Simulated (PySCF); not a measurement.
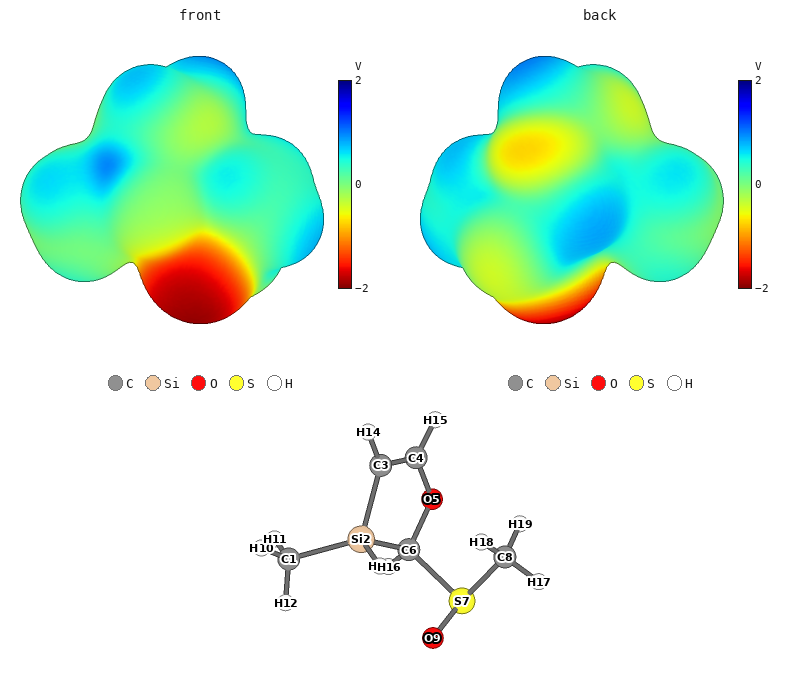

C₅H₁₀O₂SSi. The electrostatic potential painted on the density surface at 0.001 e/bohr³, seen from the front and from behind; the colour scale runs from red (negative) to blue (positive). The bare structure is drawn below in the same view.

Geometry: GFN2-xTB.

The calculation used PySCF 2.14.0, PBE0/pcSseg-1, SCF density, gas phase, non-relativistic.

The calculation's input:

```
{"job": {"kind": "nmr", "xc": "PBE0", "basis": "pcSseg-1"}, "charge": 0, "multiplicity": 1}
C     -2.582637    -1.110753     0.018813
Si    -0.984216    -0.268470     0.587733
C     -0.876105     1.602702     0.482377
C      0.020141     1.954673    -0.442066
O      0.677225     1.030035    -1.178092
C      0.338772    -0.295178    -0.825534
S      1.834133    -1.255395    -0.293594
C      2.549205     0.026650     0.822222
O      1.243726    -2.282038     0.577156
H     -3.362758    -0.972274     0.759522
H     -2.943554    -0.708738    -0.923944
H     -2.430247    -2.178574    -0.105295
H     -0.506362    -0.804223     1.860551
H     -1.396020     2.348356     1.052841
H      0.311841     2.959413    -0.714345
H      0.013918    -0.812583    -1.732468
H      3.449330    -0.394348     1.258231
H      1.838296     0.277924     1.600290
H      2.795509     0.892070     0.218469
```

Run with:

```sh
OMP_NUM_THREADS=1 python probes_run.py task.json out
```

Q: Which sites attract a positive test charge, and which a negative one?

A: A positive charge is drawn to the negative regions and a negative charge to the positive ones. The most negative region (about −1.9 V, or −44 kcal/mol for a unit charge) lies over O9, the most positive (about +1.0 V, or +23 kcal/mol for a unit charge) over Si2 and H15. O9 is a likely acceptor of a hydrogen bond.

The PBE0/pcSseg-1 NMR shielding run behind this (19 atoms in its input) took 56 s of wall time on one thread of Arm Neoverse V2, with a peak memory of 0.89 GiB. The host was shared with other jobs.
